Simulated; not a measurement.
# Counting the atoms in a cell of PbI₂

PbI₂, tetragonal, space group P4₂/nmc (No. 137), a = 5.508 Å and c = 7.861 Å. This is the relaxed structure, by PBEsol.

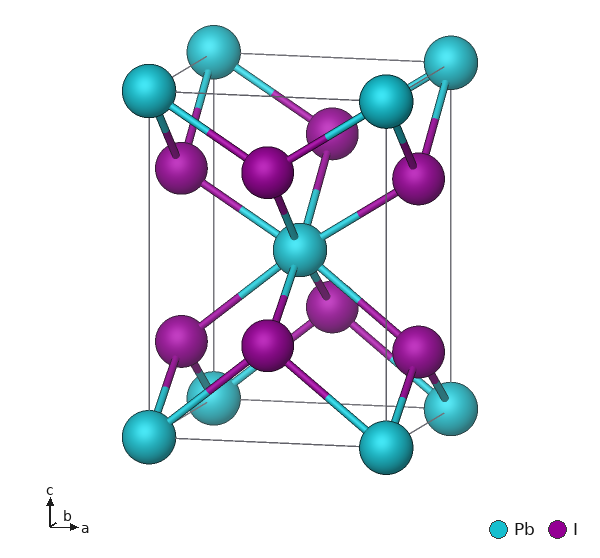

The picture shows more atoms than one cell owns: a corner is shared by eight cells, an edge by four and a face by two. That gives:

| element | place | drawn | share of each | atoms |
| --- | --- | --- | --- | --- |
| Pb | at a corner | 8 | 1/8 | 1 |
| Pb | inside | 1 | 1 | 1 |
| I | on a face | 8 | 1/2 | 4 |

So the cell holds 2 Pb and 4 I, which is two formula units of PbI₂.

Its volume is 238.52 Å³ and the atoms in it weigh 922.02 u, so the density is 922.02 × 1.6605 / 238.52 = 6.42 g/cm³.

The structure was constructed for the calculation and doesn't come from an experiment.

The run (cell relaxation, PBEsol, PbI2, 6 atoms, k-mesh 4×4×4, cutoff 420 eV) took 14 s on 4 threads of Arm Neoverse V1, shared host.
